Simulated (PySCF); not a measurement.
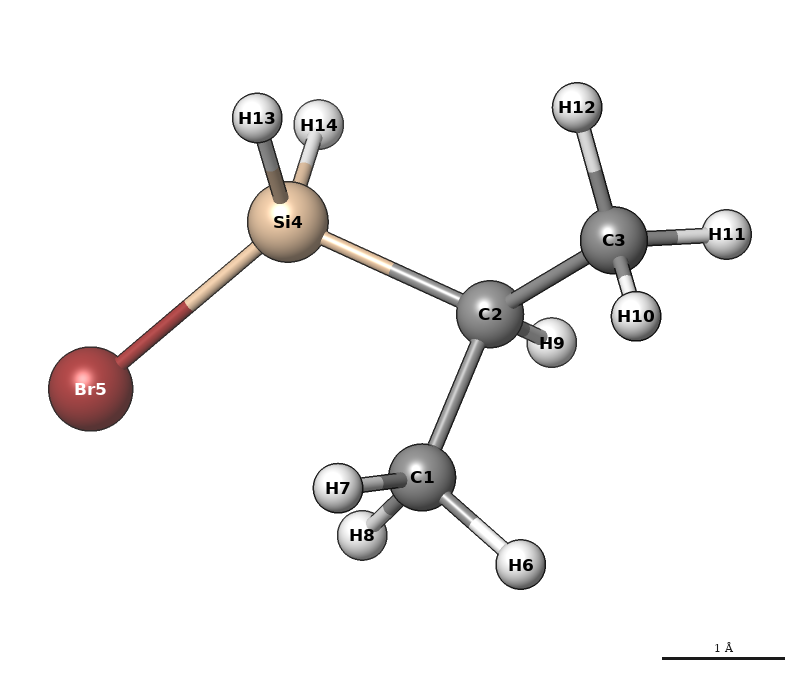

The atoms are numbered. Geometry: a frame of a GFN2-xTB molecular-dynamics simulation, not a minimum.

Give the bond lengths.

| bond | length (Å) | order |
| --- | --- | --- |
| C1–C2 | 1.561 | single |
| C1–H6 | 1.184 | single |
| C1–H7 | 1.099 | single |
| C1–H8 | 1.100 | single |
| C2–C3 | 1.587 | single |
| C2–Si4 | 1.868 | single |
| C2–H9 | 1.097 | single |
| C3–H10 | 0.961 | single |
| C3–H11 | 1.074 | single |
| C3–H12 | 1.174 | single |
| Si4–Br5 | 2.276 | single |
| Si4–H13 | 1.432 | single |
| Si4–H14 | 1.500 | single |

Timing: the PBE0/pcSseg-1 NMR shielding run behind this (14 atoms in its input) took 46 s of wall time on one thread (processor not recorded).
